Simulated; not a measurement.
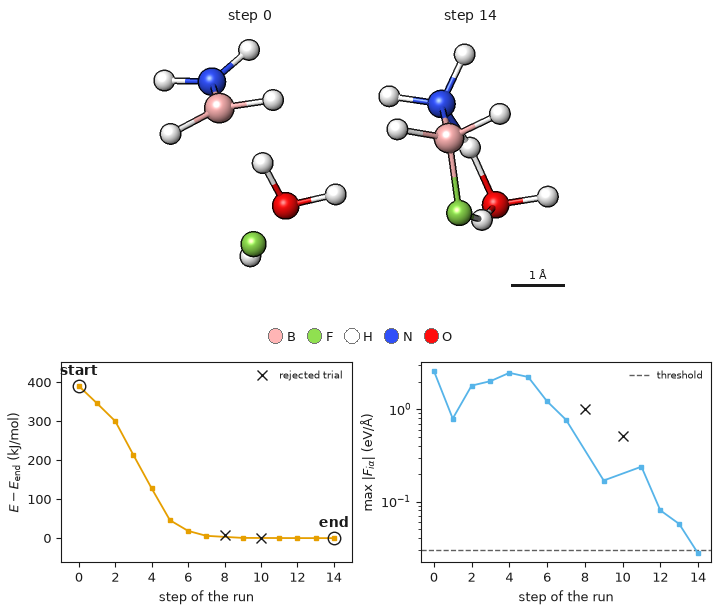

First and last geometry of a relaxation of BNH$_{7}$OF, with the history of the run. The picture is a ball-and-stick view, seen from a free direction.

The run was meant to prepare an end point of a later path (reaction) calculation, from a guessed geometry; whether the relaxed structure still is that end point isn't judged here.

Method: RKS PBE0/STO-3G. Settings: no spin polarisation; force threshold 0.03 eV/Å; at most 50 steps.

Question: What do the curves and the structures tell?

Answer: It converged. The energy falls by 390.4 kJ/mol in 12 accepted moves (14 points after the start). The largest force component goes from 2.6 to 0.027 eV/Å. The line search rejected the trial steps at points 8, 10 of the run, counted from 0. The largest move after the best rigid fit is that of an H atom, 0.82 Å. By element the largest moves are H 0.82 Å, F 0.67 Å, B 0.63 Å, O 0.55 Å, N 0.55 Å. Among the contacts that change: B–F 2.696 → 1.465 Å, H–O 2.254 → 1.111 Å, H–N 2.315 → 1.234 Å, F–H 0.952 → 1.243 Å. New bonds form: B–F (2.70 → 1.46 Å), H–N (2.31 → 1.23 Å), H–O (2.25 → 1.11 Å). Bond angles that change, for instance: B–N–H 123.0° → 111.3°, H–B–N 118.0° → 107.0°, B–N–H 122.6° → 112.6°.

| step | E − E(0), kJ/mol | largest force component, eV/Å | note |
| --- | --- | --- | --- |
| 0 | 0.00 | 2.6076 |  |
| 1 | -44.44 | 0.7927 |  |
| 2 | -90.22 | 1.8046 |  |
| 3 | -177.37 | 2.0183 |  |
| 4 | -262.90 | 2.4833 |  |
| 5 | -344.29 | 2.2377 |  |
| 6 | -371.79 | 1.2192 |  |
| 7 | -384.43 | 0.7708 |  |
| 8 | -382.42 | 1.0185 | rejected |
| 9 | -389.75 | 0.1690 |  |
| 10 | -389.08 | 0.5190 | rejected |
| 11 | -390.10 | 0.2385 |  |
| 12 | -390.24 | 0.0803 |  |
| 13 | -390.30 | 0.0572 |  |
| 14 | -390.36 | 0.0274 |  |

Limits of the set-up: STO-3G is a minimal basis, so the numbers are rough.

Time and hardware: the PBE0/STO-3G relaxation behind this (11 atoms in its input) took 51 s on one thread of Arm Neoverse N1, with a peak memory of 0.15 GiB. The command was `dft run input.yaml --threads 1 --pin off --max-ram 2048MiB --backend cpu --events-out ev --progress --plain --runs-dir out`. The host was shared, and the program was a development build.
